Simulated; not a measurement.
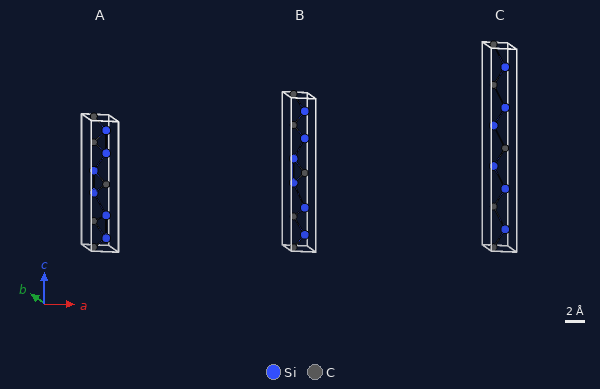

3 geometries from one relaxation of a crystal of Si₃C₂ (a generated structure, set up in P-6m2) (coarse preliminary run), in shuffled order. Style: ball-and-stick. Shown: the cell of the calculation, slightly off an axis.

Theory: DFT PBE, scalar-relativistic, plane waves, PAW. Set-up: plane-wave cutoff 420 eV; k-point mesh 6 × 6 × 1; occupations gaussian; smearing width 0.1 eV; no spin polarisation; cell and atoms relaxed; force threshold 0.04 eV/Å; at most 70 steps.

Question: Order the frames from highest to lowest energy.

Answer: C, B, A. They are steps 0, 5, 14, at +1492 meV per atom, +557 meV per atom relative to the last. The energy falls by 1492 meV per atom in 13 accepted moves (14 points after the start). Largest force component: 1.9 eV/Å at the start, 0.017 eV/Å at the end. Pressure: −16.20 GPa at the start and 0.10 GPa at the end. The SCF was repeated once at an unchanged geometry on a basis and grid sized afresh for the cell, which shifted the energy by 1.1 meV per atom at most. The largest moves relative to the cell, 0.54 Å, are those of Si atoms. Largest moves by element: Si 0.54 Å, C 0.03 Å. Cell: a = b 2.724 → 2.918 Å (+7.1 %), c 22.159 → 14.256 Å (−35.7 %). Volume −26.2 %. Some distances before and after: Si–Si 4.432 → 2.411 Å, Si–Si 4.432 → 2.477 Å, Si–Si 4.432 → 2.500 Å, C–Si 2.717 → 1.916 Å. Among the angles between lasting bonds that change: Si–Si–Si 60.2° → 63.9°. The space group stays P-6m2 (No. 187).

Limits of the set-up: the k-point mesh may be coarse for a cell with partly filled bands.

Cost: the PBE cell relaxation behind this (10 atoms in its input) took 49 s (wall time) on one thread of Intel Xeon at 2.7 GHz, with a peak memory of 0.38 GiB. Command: `dft run input.yaml --threads 1 --pin off --max-ram 2560MiB --backend cpu --events-out ev --progress --plain --runs-dir out`. The host was shared, so the time is rough. The program was a development build.
